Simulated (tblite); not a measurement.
**GFN1-xTB run of BSnH5O2 (SMILES OB[O][SnH3])**

Aim: the electronic atomisation energy of BSnH5O2 at GFN1-xTB, from 5 runs. 

The calculation is run with tblite 0.8.0.

15 further runs of the same task are left out: 15 set aside as unsound or not needed.

## (1) The molecule

BSnH5O2 has 9 atoms, charge 0, and is taken as a singlet. As SMILES, `OB[O][SnH3]`. The shape was relaxed beforehand at GFN1-xTB. This is one conformer, not always the lowest.

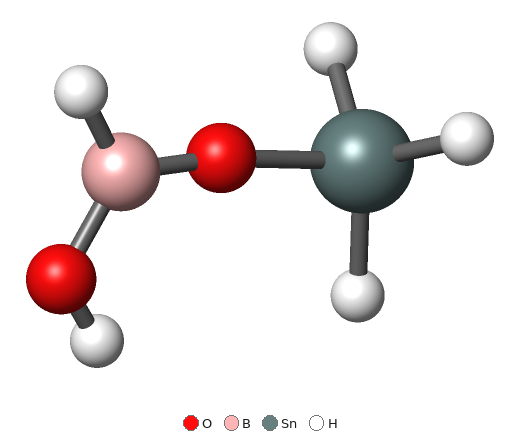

The structure, seen from a chosen angle (oxygen red, boron pink, tin teal, hydrogen white).

## (2) Vibrational wavenumbers at GFN1-xTB

Contents of start.xyz:

```xyz
9
start geometry
O     -1.532508     1.785241    -0.419786
B     -0.209766     1.565627    -0.155544
O      0.268365     0.315889     0.027028
Sn     0.701770    -1.562696     0.247284
H     -2.061438     0.984837    -0.459479
H      0.497086     2.514804    -0.093206
H      1.880605    -1.714516    -0.873676
H     -0.710681    -2.325474    -0.086218
H      1.166567    -1.563712     1.813596
```

Contents of run.py:

```python
import json
import numpy as np
from tblite.interface import Calculator
from tblite.interface import symbols_to_numbers
from ase.data import atomic_masses

symbols = list(map(str, np.loadtxt("start.xyz", skiprows=2, usecols=0, dtype=str, ndmin=1)))
numbers = np.array(symbols_to_numbers(symbols))
positions = np.loadtxt("start.xyz", skiprows=2, usecols=(1, 2, 3), ndmin=2) / 0.5291772

calculator = Calculator("GFN1-xTB", numbers, positions, charge=0, uhf=0)
calculator.set("verbosity", 0)
calculator.set("accuracy", 0.01)
res = calculator.singlepoint()
h = 0.005  # bohr
n = positions.size
H, D = np.zeros((n, n)), np.zeros((n, 3))
for a in range(n):
    g, d = [], []
    for sign in (1, -1):
        x = positions.ravel().copy()
        x[a] += sign * h
        calculator.update(x.reshape(-1, 3))
        y = calculator.singlepoint()
        g.append(y.get('gradient').ravel())
        d.append(y.get('dipole'))
    H[a], D[a] = (g[0] - g[1]) / (2 * h), (d[0] - d[1]) / (2 * h)
mass = np.repeat(atomic_masses[numbers], 3)
H = (H + H.T) / 2 / np.sqrt(np.outer(mass, mass))
# project out translations and rotations
com = positions - atomic_masses[numbers] @ positions / atomic_masses[numbers].sum()
T = [np.tile(v, len(numbers)) for v in np.eye(3)] + [np.cross(com, v).ravel() for v in np.eye(3)]
U, sv, _ = np.linalg.svd((np.array(T) * np.sqrt(mass)).T)
Q = U[:, (sv > 1e-3 * sv.max()).sum():]
w, V = np.linalg.eigh(Q.T @ H @ Q)
freq = np.sign(w) * np.sqrt(np.abs(w)) * 5140.487
inten = (((Q @ V).T / np.sqrt(mass)) @ D) ** 2
inten = inten.sum(axis=1) * 974.88
print(f"E = {res.get('energy'):.8f} Eh, max gradient {np.abs(res.get('gradient')).max():.2e} Eh/bohr")
print("mode   frequency/cm^-1   IR/(km/mol)")
for i, (v, s) in enumerate(zip(freq, inten), 1):
    print(f"{i:4d} {v:14.2f} {s:14.3f}")
zpe = freq[freq > 0].sum() / 2 / 219474.63
print(f"imaginary modes: {(freq < -10).sum()}, zero-point energy {zpe:.6f} Eh = {zpe * 27.211386:.4f} eV")
out = {k: np.asarray(res.get(k)).tolist() for k in ("energy", "gradient", "charges", "dipole", "orbital-energies", "orbital-occupations")}
out.update(symbols=symbols, positions=(positions * 0.529177210903).tolist(), frequencies=freq.tolist(), intensities=inten.tolist(), zpe=zpe)
json.dump(out, open("results.json", "w"))
```

Run with:

```console
$ python run.py
```

Output:

```text
E = -16.06798900 Eh, max gradient 2.69e-05 Eh/bohr
mode   frequency/cm^-1   IR/(km/mol)
   1          17.59          4.006
   2          61.14          1.911
   3         124.33          0.221
   4         346.62         71.683
   5         475.25         22.760
   6         498.69         40.434
   7         524.56        176.517
   8         615.51        326.925
   9         649.49        118.950
  10         711.22        189.138
  11         713.12        211.389
  12         828.20         50.098
  13         955.43        100.267
  14        1124.89          3.675
  15        1170.67        121.883
  16        1311.70       1104.754
  17        1883.03         46.242
  18        2027.44        893.688
  19        2046.00        880.613
  20        2578.67        193.513
  21        3685.19         25.702
imaginary modes: 0, zero-point energy 0.050914 Eh = 1.3854 eV
```

Wall time 0.93 s (1 thread of Intel Xeon at 2.50GHz (Skylake/Cascade Lake), shared host).

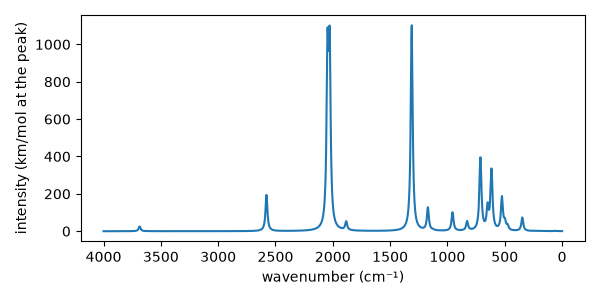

Harmonic infrared spectrum, unscaled, lines broadened by 10 cm⁻¹.

## (3) The B atom: the energy at GFN1-xTB

Contents of input.xyz:

```xyz
1

B      0.000000     0.000000     0.000000
```

Contents of calc.py:

```python
import json
import numpy as np
from ase.io import read
from tblite.ase import TBLite
from ase.units import Hartree
from ase.units import Debye

molecule = read("input.xyz")
start = molecule.get_positions()

molecule.calc = TBLite(
    method="GFN1-xTB",
    charge=0,
    multiplicity=2,
    accuracy=0.1,
    spin_polarization=1.0,
)
print(f"Potential energy: {molecule.get_potential_energy() / Hartree:.6f} Eh")
print(f"Dipole: {np.linalg.norm(molecule.get_dipole_moment()) / Debye:.4f} D")
print("Charges:", np.round(molecule.get_charges(), 4))
json.dump(dict(energy=molecule.get_potential_energy(), forces=molecule.get_forces().tolist(), dipole=molecule.get_dipole_moment().tolist(), charges=molecule.get_charges().tolist(),
               symbols=molecule.get_chemical_symbols(), start=start.tolist(), final=molecule.positions.tolist()), open("results.json", "w"))
```

Run the same way, it converges to -1.20966 Eh (log not shown).

## (4) The H atom: a single-point energy at GFN1-xTB

Contents of molecule.xyz:

```xyz
1

H      0.000000     0.000000     0.000000
```

Contents of script.py:

```python
import json
import numpy as np
from ase.io import read
from tblite.ase import TBLite
from ase.units import Hartree
from ase.units import Debye

mol = read("molecule.xyz")
start = mol.get_positions()

mol.calc = TBLite(
    method="GFN1-xTB",
    multiplicity=2,
    accuracy=0.1,
    spin_polarization=1.0,
    verbosity=0,
)
print(f"Energy: {mol.get_potential_energy() / Hartree:.6f} Eh")
print(f"Dipole: {np.linalg.norm(mol.get_dipole_moment()) / Debye:.4f} D")
print("Charges:", np.round(mol.get_charges(), 4))
json.dump(dict(energy=mol.get_potential_energy(), forces=mol.get_forces().tolist(), dipole=mol.get_dipole_moment().tolist(), charges=mol.get_charges().tolist(),
               symbols=mol.get_chemical_symbols(), start=start.tolist(), final=mol.positions.tolist()), open("results.json", "w"))
```

Run the same way, it converges to -0.43724 Eh (log not shown).

## (5) The O atom: a single-point energy at GFN1-xTB

Contents of geom.xyz:

```xyz
1

O      0.000000     0.000000     0.000000
```

Contents of job.py:

```python
import json
import numpy as np
from ase.io import read
from tblite.ase import TBLite
from ase.units import kJ, mol as mol_
from ase.units import Debye

molecule = read("geom.xyz")
start = molecule.get_positions()

molecule.calc = TBLite(
    method="GFN1-xTB",
    multiplicity=3,
    accuracy=0.1,
    spin_polarization=1.0,
    verbosity=0,
)
print(f"Energy: {molecule.get_potential_energy() / (kJ / mol_):.6f} kJ/mol")
print(f"Dipole: {np.linalg.norm(molecule.get_dipole_moment()) / Debye:.4f} D")
print("Charges:", np.round(molecule.get_charges(), 4))
json.dump(dict(energy=molecule.get_potential_energy(), forces=molecule.get_forces().tolist(), dipole=molecule.get_dipole_moment().tolist(), charges=molecule.get_charges().tolist(),
               symbols=molecule.get_chemical_symbols(), start=start.tolist(), final=molecule.positions.tolist()), open("results.json", "w"))
```

Run with:

```console
$ python job.py
```

Output:

```text
Energy: -11569.364445 kJ/mol
Dipole: 0.0000 D
Charges: [0.]
```

Run time: 1.6 s. Hardware: 1 thread of Intel Xeon at 2.50GHz (Skylake/Cascade Lake), shared host.

## (6) The Sn atom: a single-point energy at GFN1-xTB

Contents of calc.py:

```python
# GFN1-xTB single point
import json
import numpy as np
from tblite.interface import Calculator

symbols = ["Sn"]
numbers = np.array([50])
positions = np.array([  # bohr
    [0.000000, 0.000000, 0.000000],
])

tb = Calculator("GFN1-xTB", numbers, positions, charge=0, uhf=2)
tb.set("accuracy", 0.1)
tb.add("spin-polarization", 1.0)
result = tb.singlepoint()

print(f"total energy: {result.get('energy'):.8f} Eh")
eps = np.atleast_2d(result.get("orbital-energies")) * 27.211386
occ = np.atleast_2d(result.get("orbital-occupations"))
filled = occ.sum(axis=0) if eps.shape[0] == 1 else occ[0]
homo = np.nonzero(filled > 0.5)[0].max()
print("  MO   occupation   energy/eV")
for i in range(max(0, homo - 4), min(eps.shape[1], homo + 5)):
    print(f"{i + 1:4d} {filled[i]:10.4f} {eps[0, i]:12.4f}")
mu = result.get("dipole") * 2.541746
print(f"dipole: {np.linalg.norm(mu):.4f} D, components " + " ".join(f"{c:.4f}" for c in mu))
q = result.get("charges")
print("Charges:", " ".join(f"{s}{i + 1}={c:+.4f}" for i, (s, c) in enumerate(zip(symbols, q))))
out = {k: np.asarray(result.get(k)).tolist() for k in ("energy", "gradient", "charges", "dipole", "orbital-energies", "orbital-occupations")}
out.update(symbols=symbols, positions=(positions * 0.529177210903).tolist())
json.dump(out, open("results.json", "w"))
```

Run the same way, it converges to -2.36278 Eh (log not shown).

## (7) Results

Level: GFN1-xTB.

| quantity | value |
| --- | --- |
| molecule: total energy | -16.06799 Eh |
| molecule: dipole moment | 5.16 D |
| molecule: HOMO energy | -11.76 eV |
| molecule: LUMO energy | -5.45 eV |
| molecule: HOMO–LUMO gap | 6.31 eV |
| molecule: largest force on an atom | 0.002 eV/Å |
| molecule: lowest harmonic wavenumber | 18 cm⁻¹ |
| molecule: highest harmonic wavenumber | 3685 cm⁻¹ |
| molecule: zero-point energy | 133.7 kJ/mol |
| B atom: total energy | -1.20966 Eh |
| B atom: dipole moment | 0.00 D |
| B atom: largest force on an atom | 0.000 eV/Å |
| H atom: total energy | -0.43724 Eh |
| H atom: dipole moment | 0.00 D |
| H atom: largest force on an atom | 0.000 eV/Å |
| O atom: total energy | -4.40654 Eh |
| O atom: dipole moment | 0.00 D |
| O atom: largest force on an atom | 0.000 eV/Å |
| Sn atom: total energy | -2.36278 Eh |
| Sn atom: dipole moment | 0.00 D |
| Sn atom: HOMO energy (as the program lists it) | -8.28 eV |
| Sn atom: LUMO energy (as the program lists it) | -2.40 eV |
| Sn atom: largest force on an atom | 0.000 eV/Å |
| electronic atomisation energy | 40.715 eV |

In words: Taking the molecule apart into free atoms costs 40.72 eV (3928 kJ/mol), before zero-point energy and without spin-orbit coupling. Tight-binding and semi-empirical models aren't fitted to free atoms, so this value can be far from the true one. All 21 modes (molecule) are real, though the softest (18 cm⁻¹) is within numerical noise.
